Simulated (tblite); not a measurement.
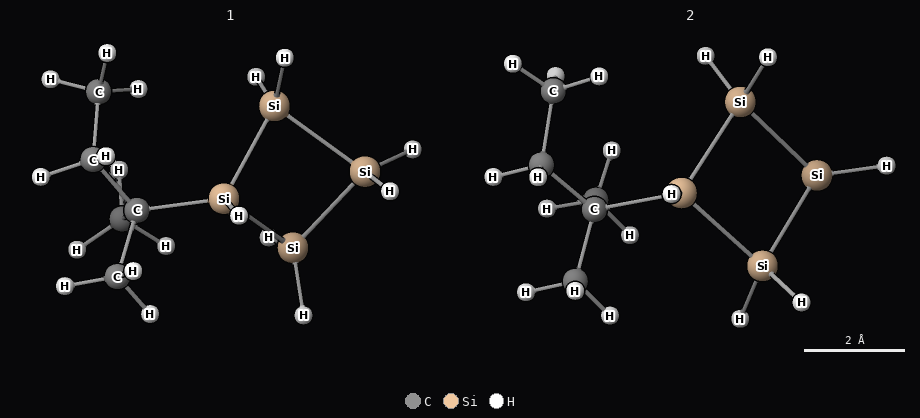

Two geometries of C₅H₁₈Si₄, drawn at one scale. One is the start of a relaxation, the other its converged end. Style: ball-and-stick. Shown face on.

These are results of GFN2-xTB geometry optimisation, gas phase in tblite, not measurements. 

Which one is relaxed?

Structure 2 is the relaxed one. The atom that moves furthest after the best rigid fit is an H atom (2.15 Å). By element the largest moves are H 2.15 Å, Si 1.00 Å, C 0.47 Å. Among the contacts that change: Si–Si 2.992 → 3.330 Å, Si–Si 3.029 → 3.341 Å, Si–Si 2.207 → 2.367 Å, C–Si 1.820 → 1.929 Å. Among the angles between lasting bonds that change: H–Si–H 117.7° → 102.5°, H–Si–H 117.5° → 102.6°, H–Si–H 114.5° → 102.3°. Groups turn about C–C by about 50°, Si–Si by about 45°, Si–Si by about 45°. Over 210 geometry steps the energy falls by 1.812 eV. Cost: 5.9 s on 1 thread of Arm Neoverse N1, on a shared host.
